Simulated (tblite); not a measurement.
# GFN2-xTB run of CH4SZn (SMILES S[CH2][ZnH])

What is the electronic atomisation energy of CH4SZn at GFN2-xTB? 

The calculation is run with tblite 0.8.0.

19 further runs of the same task are left out: 19 set aside as unsound or not needed.

## Step 1: The system as given

CH4SZn: 7 atoms, total charge 0, spin state singlet. As SMILES, `S[CH2][ZnH]`. Geometry: optimised at GFN2-xTB. This is one conformer, not always the lowest.

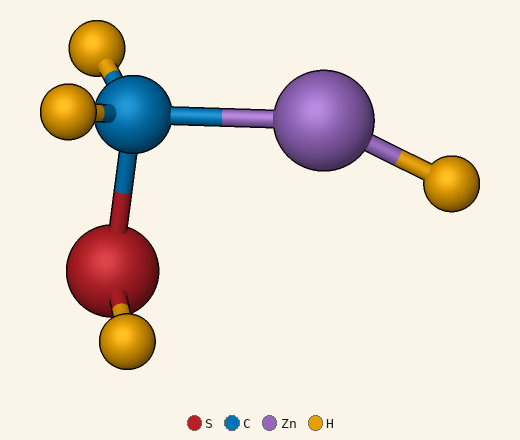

Viewed from a chosen angle; sulfur red, carbon blue, zinc purple, hydrogen amber.

## Step 2: Vibrational wavenumbers at GFN2-xTB

start.xyz reads:

```xyz
7

S     -1.074542     0.868126    -0.650499
C     -0.098948     0.234280     0.782666
Zn     1.367843    -0.647636    -0.282089
H     -1.642888    -0.288591    -0.992093
H     -0.794376    -0.304237     1.419567
H      0.190072     1.140805     1.310499
H      2.052840    -1.002757    -1.588050
```

job.py reads:

```python
import json
import numpy as np
from tblite.interface import Calculator
from tblite.interface import symbols_to_numbers
from ase.data import atomic_masses

symbols = list(map(str, np.loadtxt("start.xyz", skiprows=2, usecols=0, dtype=str, ndmin=1)))
numbers = np.array(symbols_to_numbers(symbols))
positions = np.loadtxt("start.xyz", skiprows=2, usecols=(1, 2, 3), ndmin=2) / 0.529177210903

tb = Calculator("GFN2-xTB", numbers, positions, charge=0, uhf=0)
tb.set("verbosity", 0)
tb.set("accuracy", 0.01)
res = tb.singlepoint()
h = 0.005  # bohr
n = positions.size
H, D = np.zeros((n, n)), np.zeros((n, 3))
for a in range(n):
    g, d = [], []
    for sign in (1, -1):
        x = positions.ravel().copy()
        x[a] += sign * h
        tb.update(x.reshape(-1, 3))
        y = tb.singlepoint()
        g.append(y.get('gradient').ravel())
        d.append(y.get('dipole'))
    H[a], D[a] = (g[0] - g[1]) / (2 * h), (d[0] - d[1]) / (2 * h)
mass = np.repeat(atomic_masses[numbers], 3)
H = (H + H.T) / 2 / np.sqrt(np.outer(mass, mass))
# project out translations and rotations
com = positions - atomic_masses[numbers] @ positions / atomic_masses[numbers].sum()
T = [np.tile(v, len(numbers)) for v in np.eye(3)] + [np.cross(com, v).ravel() for v in np.eye(3)]
U, sv, _ = np.linalg.svd((np.array(T) * np.sqrt(mass)).T)
Q = U[:, (sv > 1e-3 * sv.max()).sum():]
w, V = np.linalg.eigh(Q.T @ H @ Q)
freq = np.sign(w) * np.sqrt(np.abs(w)) * 5140.487
inten = (((Q @ V).T / np.sqrt(mass)) @ D) ** 2
inten = inten.sum(axis=1) * 974.88
print(f"E = {res.get('energy'):.8f} Eh, max gradient {np.abs(res.get('gradient')).max():.2e} Eh/bohr")
print("mode   frequency/cm^-1   IR/(km/mol)")
for i, (v, s) in enumerate(zip(freq, inten), 1):
    print(f"{i:4d} {v:14.2f} {s:14.3f}")
zpe = freq[freq > 0].sum() / 2 / 219474.63
print(f"imaginary modes: {(freq < -10).sum()}, zero-point energy {zpe:.6f} Eh = {zpe * 2625.4996:.4f} kJ/mol")
out = {k: np.asarray(res.get(k)).tolist() for k in ("energy", "gradient", "charges", "dipole", "orbital-energies", "orbital-occupations")}
out.update(symbols=symbols, positions=(positions * 0.529177210903).tolist(), frequencies=freq.tolist(), intensities=inten.tolist(), zpe=zpe)
json.dump(out, open("results.json", "w"))
```

Launch:

```console
$ python job.py
```

Output:

```text
E = -7.93297129 Eh, max gradient 2.45e-05 Eh/bohr
mode   frequency/cm^-1   IR/(km/mol)
   1         124.10          2.047
   2         215.28         52.727
   3         255.40         33.433
   4         309.07         58.461
   5         460.18         25.015
   6         535.90         70.182
   7         678.73          7.062
   8         800.77         29.450
   9        1064.40         19.680
  10        1107.22         19.251
  11        1426.32          6.543
  12        1624.51        514.913
  13        2403.50        148.570
  14        3000.74         16.963
  15        3008.99         25.840
imaginary modes: 0, zero-point energy 0.038763 Eh = 101.7729 kJ/mol
```

Run time: 0.57 s. Hardware: 1 thread of Intel Xeon at 2.70GHz, shared host.

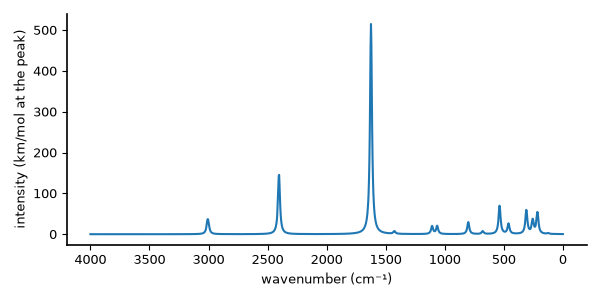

Harmonic infrared spectrum, unscaled, lines broadened by 10 cm⁻¹.

## Step 3: The C atom: the energy at GFN2-xTB

molecule.xyz reads:

```xyz
1
start geometry
C      0.000000     0.000000     0.000000
```

xtb_job.py reads:

```python
# GFN2-xTB single point
import json
import numpy as np
from tblite.interface import Calculator
from tblite.interface import symbols_to_numbers

symbols = list(map(str, np.loadtxt("molecule.xyz", skiprows=2, usecols=0, dtype=str, ndmin=1)))
numbers = np.array(symbols_to_numbers(symbols))
positions = np.loadtxt("molecule.xyz", skiprows=2, usecols=(1, 2, 3), ndmin=2) / 0.5291772

xtb = Calculator("GFN2-xTB", numbers, positions, charge=0, uhf=2)
xtb.set("accuracy", 0.1)
xtb.add("spin-polarization", 1.0)
sp = xtb.singlepoint()

print(f"Total energy: {sp.get('energy') * 2625.4996:.8f} kJ/mol")
eps = np.atleast_2d(sp.get("orbital-energies")) * 27.211386
occ = np.atleast_2d(sp.get("orbital-occupations"))
filled = occ.sum(axis=0) if eps.shape[0] == 1 else occ[0]
homo = np.nonzero(filled > 0.5)[0].max()
print(f"HOMO {eps[0, homo]:.4f} eV")
if homo + 1 < eps.shape[1]:
    print(f"LUMO {eps[0, homo + 1]:.4f} eV, gap {eps[0, homo + 1] - eps[0, homo]:.4f} eV")
mu = sp.get("dipole") * 2.541746
print(f"|mu|: {np.linalg.norm(mu):.4f} D, components " + " ".join(f"{c:.4f}" for c in mu))
q = sp.get("charges")
print("Charges:", " ".join(f"{s}{i + 1}={c:+.4f}" for i, (s, c) in enumerate(zip(symbols, q))))
out = {k: np.asarray(sp.get(k)).tolist() for k in ("energy", "gradient", "charges", "dipole", "orbital-energies", "orbital-occupations")}
out.update(symbols=symbols, positions=(positions * 0.529177210903).tolist())
json.dump(out, open("results.json", "w"))
```

Run the same way, it converges to -1.83865 Eh (log not shown).

## Step 4: The H atom: the energy at GFN2-xTB

geom.xyz reads:

```xyz
1
start geometry
H      0.000000     0.000000     0.000000
```

calc.py reads:

```python
# GFN2-xTB single point
import json
import numpy as np
from tblite.interface import Calculator
from tblite.interface import symbols_to_numbers

symbols = list(map(str, np.loadtxt("geom.xyz", skiprows=2, usecols=0, dtype=str, ndmin=1)))
numbers = np.array(symbols_to_numbers(symbols))
positions = np.loadtxt("geom.xyz", skiprows=2, usecols=(1, 2, 3), ndmin=2) / 0.52917721

xtb = Calculator("GFN2-xTB", numbers, positions, charge=0, uhf=1)
xtb.set("accuracy", 0.1)
xtb.add("spin-polarization", 1.0)
result = xtb.singlepoint()

print(f"total energy: {result.get('energy') * 2625.4996:.8f} kJ/mol")
eps = np.atleast_2d(result.get("orbital-energies")) * 27.211386
occ = np.atleast_2d(result.get("orbital-occupations"))
filled = occ.sum(axis=0) if eps.shape[0] == 1 else occ[0]
homo = np.nonzero(filled > 0.5)[0].max()
print(f"HOMO {eps[0, homo]:.4f} eV")
if homo + 1 < eps.shape[1]:
    print(f"LUMO {eps[0, homo + 1]:.4f} eV, gap {eps[0, homo + 1] - eps[0, homo]:.4f} eV")
mu = result.get("dipole") * 2.541746
print(f"|mu|: {np.linalg.norm(mu):.4f} D, components " + " ".join(f"{c:.4f}" for c in mu))
q = result.get("charges")
print("Charges:", " ".join(f"{s}{i + 1}={c:+.4f}" for i, (s, c) in enumerate(zip(symbols, q))))
out = {k: np.asarray(result.get(k)).tolist() for k in ("energy", "gradient", "charges", "dipole", "orbital-energies", "orbital-occupations")}
out.update(symbols=symbols, positions=(positions * 0.529177210903).tolist())
json.dump(out, open("results.json", "w"))
```

Run the same way, it converges to -0.42930 Eh (log not shown).

## Step 5: The S atom: a single-point energy at GFN2-xTB

geom.xyz reads:

```xyz
1
start geometry
S      0.000000     0.000000     0.000000
```

xtb_job.py: that of step 3 with these lines changed.

```diff
@@ -1,2 +1 @@
-# GFN2-xTB single point
 import json
@@ -6,12 +5,12 @@
 
-symbols = list(map(str, np.loadtxt("molecule.xyz", skiprows=2, usecols=0, dtype=str, ndmin=1)))
+symbols = list(map(str, np.loadtxt("geom.xyz", skiprows=2, usecols=0, dtype=str, ndmin=1)))
 numbers = np.array(symbols_to_numbers(symbols))
-positions = np.loadtxt("molecule.xyz", skiprows=2, usecols=(1, 2, 3), ndmin=2) / 0.5291772
+positions = np.loadtxt("geom.xyz", skiprows=2, usecols=(1, 2, 3), ndmin=2) / 0.529177210903
 
-xtb = Calculator("GFN2-xTB", numbers, positions, charge=0, uhf=2)
-xtb.set("accuracy", 0.1)
-xtb.add("spin-polarization", 1.0)
-sp = xtb.singlepoint()
+tb = Calculator("GFN2-xTB", numbers, positions, charge=0, uhf=2)
+tb.set("accuracy", 0.1)
+tb.add("spin-polarization", 1.0)
+sp = tb.singlepoint()
 
-print(f"Total energy: {sp.get('energy') * 2625.4996:.8f} kJ/mol")
+print(f"E(total): {sp.get('energy') * 2625.4996:.8f} kJ/mol")
 eps = np.atleast_2d(sp.get("orbital-energies")) * 27.211386
```

Launch:

```console
$ python xtb_job.py
```

Output:

```text
------------------------------------------------------------
  cycle        total energy    energy error   density error
------------------------------------------------------------
      1     -3.177456870402  -3.1774569E+00   4.0824829E-01
      2     -3.177456870402   0.0000000E+00   2.4494897E-01
      3     -3.177456870402   0.0000000E+00   1.4695469E-05
      4     -3.177456870402   0.0000000E+00   4.5687263E-14
------------------------------------------------------------

 total:                                   0.001 sec
E(total): -8342.41174226 kJ/mol
HOMO -12.2212 eV
LUMO -1.0829 eV, gap 11.1384 eV
|mu|: 0.0000 D, components 0.0000 0.0000 0.0000
Charges: S1=-0.0000
```

It took 0.29 s on 1 thread of Intel Xeon at 2.70GHz, shared host.

## Step 6: The Zn atom: the energy at GFN2-xTB

start.xyz reads:

```xyz
1

Zn     0.000000     0.000000     0.000000
```

run.py reads:

```python
# GFN2-xTB single point
import json
import numpy as np
from tblite.interface import Calculator
from tblite.interface import symbols_to_numbers

symbols = list(map(str, np.loadtxt("start.xyz", skiprows=2, usecols=0, dtype=str, ndmin=1)))
numbers = np.array(symbols_to_numbers(symbols))
positions = np.loadtxt("start.xyz", skiprows=2, usecols=(1, 2, 3), ndmin=2) / 0.529177210903

xtb = Calculator("GFN2-xTB", numbers, positions, charge=0, uhf=0)
xtb.set("verbosity", 0)
xtb.set("accuracy", 0.1)
sp = xtb.singlepoint()

print(f"Energy: {sp.get('energy') * 2625.4996:.8f} kJ/mol")
eps = np.atleast_2d(sp.get("orbital-energies")) * 27.211386
occ = np.atleast_2d(sp.get("orbital-occupations"))
filled = occ.sum(axis=0) if eps.shape[0] == 1 else occ[0]
homo = np.nonzero(filled > 0.5)[0].max()
print(f"HOMO {eps[0, homo]:.4f} eV")
if homo + 1 < eps.shape[1]:
    print(f"LUMO {eps[0, homo + 1]:.4f} eV, gap {eps[0, homo + 1] - eps[0, homo]:.4f} eV")
mu = sp.get("dipole") * 2.541746
print(f"dipole: {np.linalg.norm(mu):.4f} D, components " + " ".join(f"{c:.4f}" for c in mu))
q = sp.get("charges")
print("Charges:", " ".join(f"{s}{i + 1}={c:+.4f}" for i, (s, c) in enumerate(zip(symbols, q))))
out = {k: np.asarray(sp.get(k)).tolist() for k in ("energy", "gradient", "charges", "dipole", "orbital-energies", "orbital-occupations")}
out.update(symbols=symbols, positions=(positions * 0.529177210903).tolist())
json.dump(out, open("results.json", "w"))
```

Run the same way, it converges to -0.52752 Eh (log not shown).

## Step 7: Summary of results

Level: GFN2-xTB.

| quantity | value |
| --- | --- |
| molecule: total energy | -7.93297 Eh |
| molecule: dipole moment | 2.61 D |
| molecule: HOMO energy | -9.83 eV |
| molecule: LUMO energy | -6.10 eV |
| molecule: HOMO–LUMO gap | 3.73 eV |
| molecule: largest force on an atom | 0.002 eV/Å |
| molecule: lowest harmonic wavenumber | 124 cm⁻¹ |
| molecule: highest harmonic wavenumber | 3009 cm⁻¹ |
| molecule: zero-point energy | 101.8 kJ/mol |
| C atom: total energy | -1.83865 Eh |
| C atom: dipole moment | 0.00 D |
| C atom: HOMO energy (as the program lists it) | -14.11 eV |
| C atom: largest force on an atom | 0.000 eV/Å |
| H atom: total energy | -0.42930 Eh |
| H atom: dipole moment | 0.00 D |
| H atom: HOMO energy (as the program lists it) | -12.66 eV |
| H atom: largest force on an atom | 0.000 eV/Å |
| S atom: total energy | -3.17746 Eh |
| S atom: dipole moment | 0.00 D |
| S atom: HOMO energy (as the program lists it) | -12.22 eV |
| S atom: LUMO energy (as the program lists it) | -1.08 eV |
| S atom: largest force on an atom | 0.000 eV/Å |
| Zn atom: total energy | -0.52752 Eh |
| Zn atom: dipole moment | 0.00 D |
| Zn atom: HOMO energy | -7.18 eV |
| Zn atom: LUMO energy | -0.99 eV |
| electronic atomisation energy | 18.291 eV |

In words: Taking the molecule apart into free atoms costs 18.29 eV (422 kcal/mol), before zero-point energy and without spin-orbit coupling. Tight-binding and semi-empirical models aren't fitted to free atoms, so this value can be far from the true one. All 15 modes (molecule) are real, so the shape is a minimum at this level. Mulliken charges (molecule) run from -0.28 on S1 to +0.24 on Zn3.
